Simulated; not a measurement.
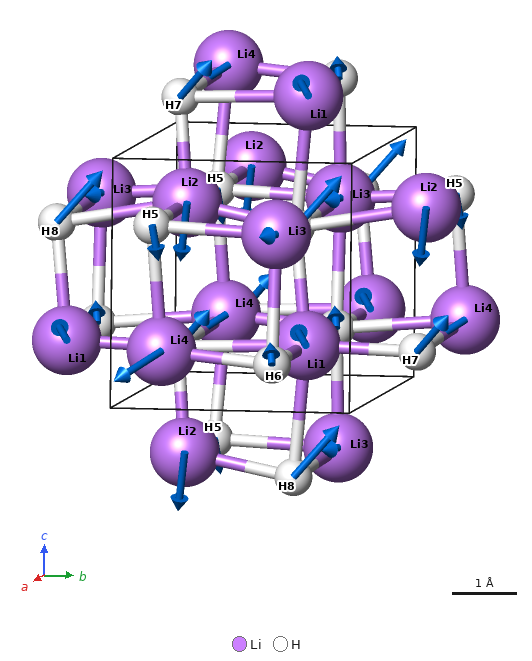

This is a relaxation of crystalline LiH (built on the FeSi-198 type type). The starting structure is drawn; blue arrows show the displacements (the part carried along by the change of the cell is left out), 5 times their true length.

The picture is a ball-and-stick view of the cell of the calculation, seen slightly off an axis.

Case: shaken.

Computed with an electronic-structure code, DFT, PBEsol, plane waves, PAW. (plane-wave cutoff 420 eV; k-point mesh 4 × 4 × 4; occupations fermi dirac; smearing width 0.05 eV; no spin polarisation; cell and atoms relaxed; force threshold 0.01 eV/Å; at most 120 steps)

Question: Describe the change and its energy.

Answer: After 4 accepted moves (6 points after the start) the energy has fallen by 0.424 eV per cell of the calculation. The largest force component goes from 0.86 to under 0.0001 eV/Å. Pressure: 1.81 GPa at the start and 0.00 GPa at the end. At 2 points the geometry stayed and the basis and grid were re-selected for the new cell (energy shift of 0.7 meV per cell of the calculation at most each time). The largest move relative to the cell is that of H8, 0.22 Å along [0 1 1]. By element the largest moves are H 0.22 Å, Li 0.22 Å. Cell: a 4.002 → 3.987 Å (−0.4 %), b 3.943 → 3.987 Å (+1.1 %), c 3.980 → 3.987 Å (+0.2 %), α 88.9° → 90.0°, β 92.2° → 90.0°, γ 88.6° → 90.0°. Volume +1.0 %. Near-neighbour distances that change, for instance: Li2–H7 2.327 → 1.993 Å, Li2–H7 (another image) 1.678 → 1.993 Å, Li2–Li4 2.522 → 2.819 Å, Li1–Li4 2.529 → 2.819 Å. Among the angles between lasting bonds that change: Li1–H8–Li2 107.1° → 90.0°, H7–Li2–H8 106.0° → 90.0°, H6–Li4–H7 104.8° → 90.0°. The space group (tolerance 0.01 Å) goes from P1 (No. 1) to Fm-3m (No. 225).

The PBEsol relaxation behind this (8 atoms in its input) took 6.4 s on 4 threads of Arm Neoverse V1, with a peak memory of 0.36 GiB. Launch command: `dft run input.yaml --threads 4 --pin off --max-ram 4608MiB --backend cpu --events-out ev --progress --plain --runs-dir out`. The host was shared, so the time is rough. The program was a development build.
